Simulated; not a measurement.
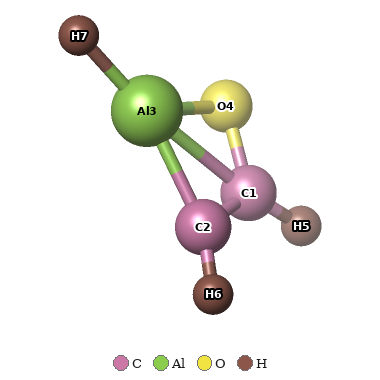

The system is C₂H₃AlO (SMILES C1=[CH][AlH][O]1) with the probe CO; the picture shows it without the atoms that are moved over the map. The probe is moved over a plane parallel to the molecule's main plane, 3.10 Å above it. Coordinates scanned: (1) x of the probe's C atom; (2) y of the probe's C atom. Nothing is relaxed (molecule and probe rigid, the probe upright with C nearest the plane). Grid: 11 × 11 points. Points are written as (first, second). All energies are given in kJ/mol relative to the lowest grid point. Level of theory: RKS PBE-D4/def2-SVPD.

Range: x of the probe's C atom from −3.65 to 3.65 Å; y of the probe's C atom from −3.65 to 3.65 Å.

Q: Predict the map.

A: The lowest grid point is at (−0.73 Å, 1.46 Å). The bottom of the well lies between grid points, at about (−0.63 Å, 1.19 Å), about 0.97 kJ/mol lower on the interpolated surface. There is a further well near (0.73 Å, −2.92 Å) (18.8 kJ/mol above the lowest at that grid point). The highest grid point, (1.46 Å, 0.00 Å), lies 29.9 kJ/mol above the lowest. On the interpolated surface the easiest way out of the lowest well to the well at about (0.57 Å, −2.52 Å) passes a barrier of about 21 kJ/mol, counted from the interpolated bottom of the well. Fitted over the points near the minimum, the curvatures are about 0.21 and 0.29 eV/Å² along the soft and the stiff direction.

```csv
"y of the probe's C atom ↓, x of the probe's C atom →",−3.65,−2.92,−2.19,−1.46,−0.73,0.00,0.73,1.46,2.19,2.92,3.65
3.65,22.1,21.6,21.1,20.5,19.4,18.5,18.9,20.1,21.2,22.0,22.5
2.92,21.6,20.8,20.0,18.7,16.0,14.4,15.9,18.4,20.2,21.3,22.1
2.19,21.0,19.5,17.4,13.3,8.2,8.0,13.3,18.0,19.8,20.7,21.5
1.46,20.5,18.2,14.0,6.6,0.0,3.6,14.9,20.9,20.9,20.4,20.8
0.73,20.6,18.3,14.3,7.3,1.5,7.4,21.7,26.7,23.2,20.5,20.3
0.00,21.3,20.0,18.7,16.0,12.4,16.8,28.0,29.9,24.3,20.6,20.1
−0.73,22.1,21.7,22.3,22.6,20.5,21.6,26.9,26.8,22.6,20.2,20.3
−1.46,22.6,22.5,22.9,22.9,21.1,20.3,21.7,21.5,20.2,20.0,20.7
−2.19,22.9,22.7,22.4,21.6,20.0,18.8,18.8,19.0,19.5,20.4,21.3
−2.92,23.0,22.8,22.3,21.3,20.1,19.0,18.8,19.2,20.1,21.1,21.9
−3.65,23.1,22.9,22.5,21.9,21.0,20.3,20.0,20.4,21.1,21.9,22.4
```

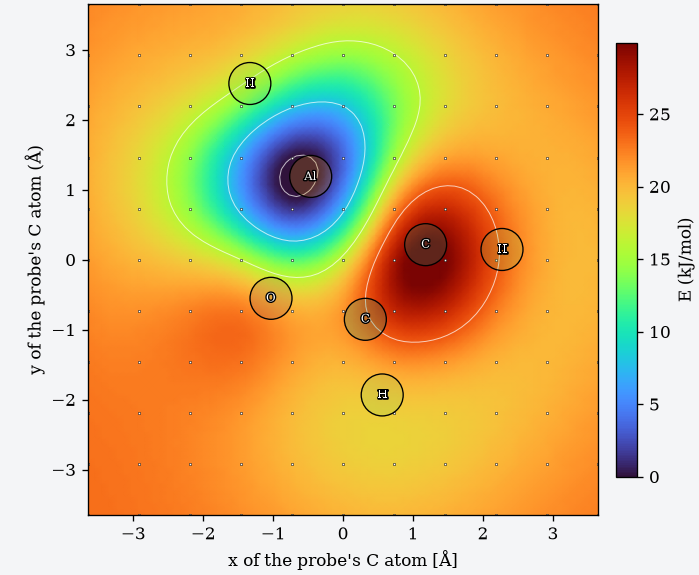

Drawn: a smooth colour map with a few white contour lines, dots at the grid points, labelled circles for the molecule's atoms, projected on the plane. Between grid points the surface is interpolated.

The whole map (121 points run) took 14 min on 1 thread of Arm Neoverse V1, on a shared host.
